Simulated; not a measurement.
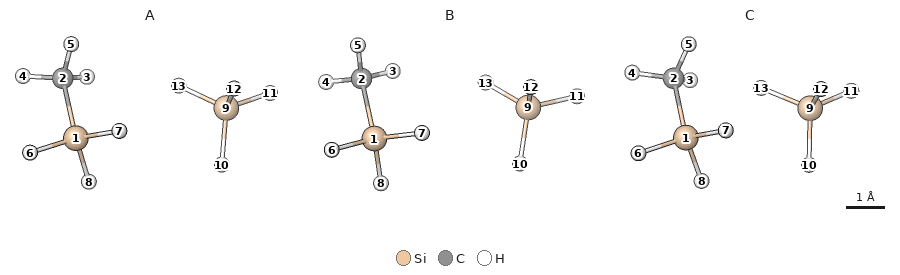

3 geometries from one relaxation of CH$_{10}$Si$_{2}$, in shuffled order. The picture is a ball-and-stick view, seen at a tilt.

The run was meant to prepare an end point of a later path (reaction) calculation, from a guessed geometry; whether the relaxed structure still is that end point isn't judged here.

Level of theory: RKS BLYP-D4/6-31G*. Settings: no spin polarisation; force threshold 0.03 eV/Å; at most 50 steps.

### Order the frames from highest to lowest energy.

C, A, B. They are steps 0, 3, 9, at +5.77 kcal/mol, +0.66 kcal/mol relative to the last. The atom that moves furthest after the best rigid fit is H5 (0.85 Å). By element the largest moves are H 0.85 Å, Si 0.49 Å, C 0.33 Å. Among the contacts that change: Si1–Si9 3.431 → 4.223 Å, Si9–H13 1.471 → 1.493 Å, Si1–C2 1.883 → 1.897 Å. Bond angles that change, for instance: C2–Si1–H7 112.9° → 110.6°. Among other motions, groups turn about Si1–C2 by about 40°. After 8 accepted moves (9 points after the start) the energy has fallen by 5.77 kcal/mol. Largest force component: 0.59 eV/Å at the start, 0.028 eV/Å at the end. The line search rejected the trial step at point 4 of the run, counted from 0.

Timing: the BLYP-D4/6-31G* relaxation behind this (13 atoms in its input) needed 31 s of wall time on one thread of Arm Neoverse V1, with a peak memory of 0.12 GiB. Launch command: `dft run input.yaml --threads 1 --pin off --max-ram 2048MiB --backend cpu --events-out ev --progress --plain --runs-dir out`. The host was shared with other jobs. The program was a development build.
